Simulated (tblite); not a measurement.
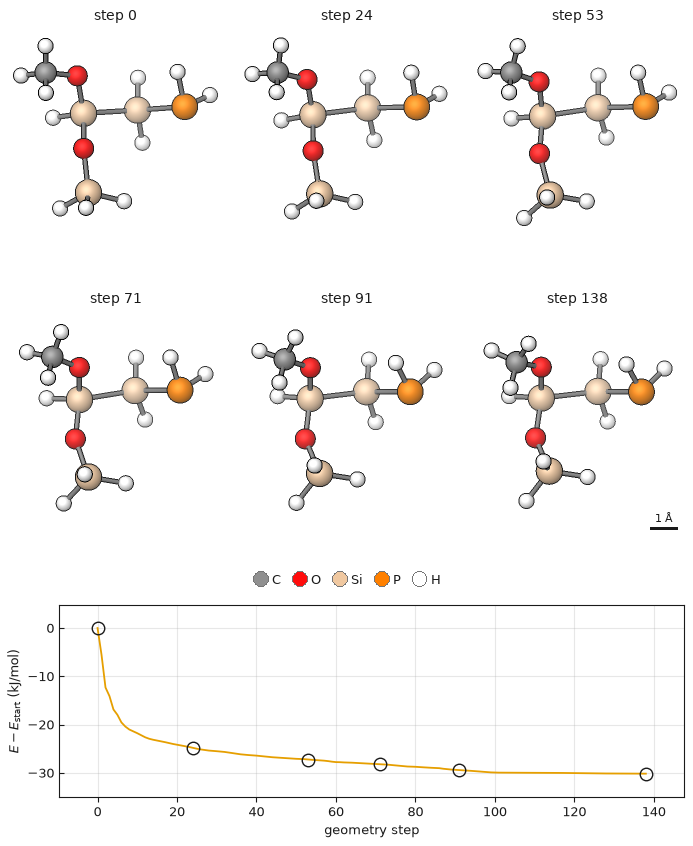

Frames of a relaxation of CH11O2PSi3, marked on the history of the run. The picture is a ball-and-stick view, seen at a tilt.

Theory: tblite, GFN2-xTB geometry optimisation, gas phase. 

Describe the path.

An H atom moves most after the best rigid fit: 1.11 Å. By element the largest moves are H 1.11 Å, O 0.97 Å, Si 0.49 Å, C 0.41 Å, P 0.22 Å. Some distances before and after: O–Si 1.671 → 1.628 Å, Si–Si 2.330 → 2.289 Å, O–Si 1.655 → 1.621 Å, H–Si 1.497 → 1.472 Å. Among the angles between lasting bonds that change: Si–O–Si 138.8° → 151.0°, Si–Si–H 109.9° → 121.7°, C–O–Si 118.7° → 128.5°. Among other motions, groups turn about O–Si by about 110°, O–Si by about 100°. The energy falls by 30.2 kJ/mol in 138 geometry steps. Cost: 2.5 s on 1 thread of Intel(R) Xeon(R) Platinum 8488C (shared host). From step 0 to 24: an H atom moves most (0.26 Å), energy −24.8 kJ/mol. From step 24 to 53: O and H atoms move most (0.29 Å), energy −2.41 kJ/mol. From step 53 to 71: an O atom moves most (0.28 Å), energy −0.94 kJ/mol. From step 71 to 91: an H atom moves most (0.33 Å), energy −1.24 kJ/mol. From step 91 to 138: an H atom moves most (0.27 Å), energy −0.75 kJ/mol.
